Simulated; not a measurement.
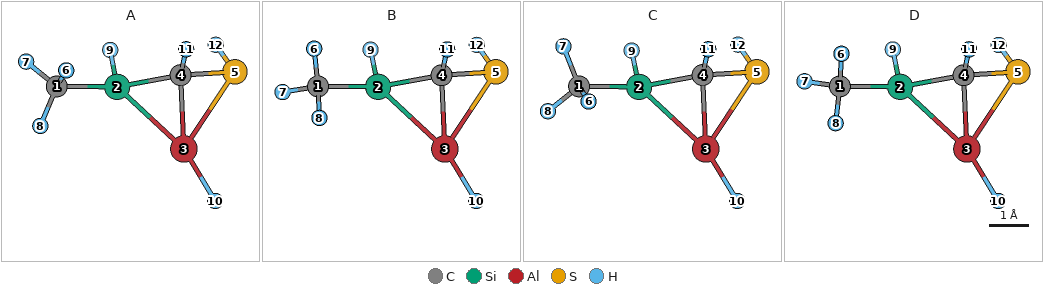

4 geometries from a converged minimum-energy path of C2H7AlSSi, shuffled. Style: ball-and-stick. Shown at a tilt.

Computed with RKS revPBE/def2-SVP. Settings: 7 movable images; climbing image; force threshold 0.05 eV/Å; iteration limit 60; starting path by image-dependent pair potential.

**Which frame is the transition state?**

A. In order along the path, whose images run from 0 to 8: C (image 1, +0.008 eV), A (image 4, +0.054 eV), D (image 6, +0.026 eV), B (image 7, +0.007 eV). The motion is a rotation about the C1–Si2 bond by about 120°. No bond forms or breaks between the ends.

Cost: of two timed runs behind this, the shorter took 2 min of wall time and the longer 3 min, on 2 threads of Arm Neoverse N1. The hosts were shared with other jobs. The program was a development build.
